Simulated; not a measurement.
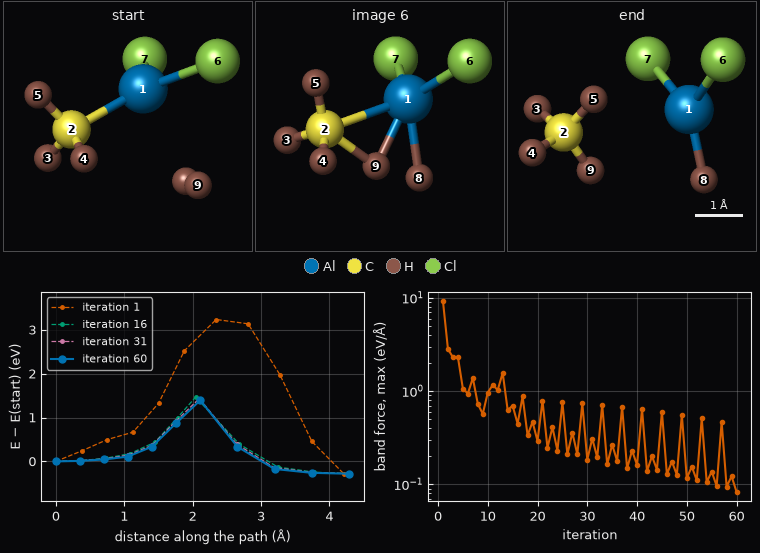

A nudged-elastic-band calculation for CH5AlCl2, made up at the start of CH3AlCl2 and H2. Images are numbered from 0 (start) to 10 (end). The plot follows the band through its iterations. The picture is a ball-and-stick view, seen at a tilt.

The calculation used an electronic-structure code, RKS B3LYP-D4/def2-SVP. Set-up: 9 movable images; climbing image; force threshold 0.05 eV/Å; iteration limit 60; optimiser L-BFGS; starting path through a guess of the saddle point.

How did the profile develop, and is the result final?

Answer. The result isn't final. The band hadn't converged when the run stopped after 60 iterations. The largest component of the band force went from 9.2 to 0.083 eV/Å. The barrier read from it is provisional, though the highest image hardly moved in the last two iterations. The first iteration put the highest image at 3.23 eV. The energy climbs by 1.39 eV to image 6 and then falls by 1.68 eV, so the end point sits at −0.28 eV.

Limits of the set-up: the start holds two separate molecules, 2.4 Å apart at their closest, whose relative position is a soft coordinate.

Cost: 18 min on 2 threads of Arm Neoverse V1, with other jobs on the host, peak memory 0.19 GiB.
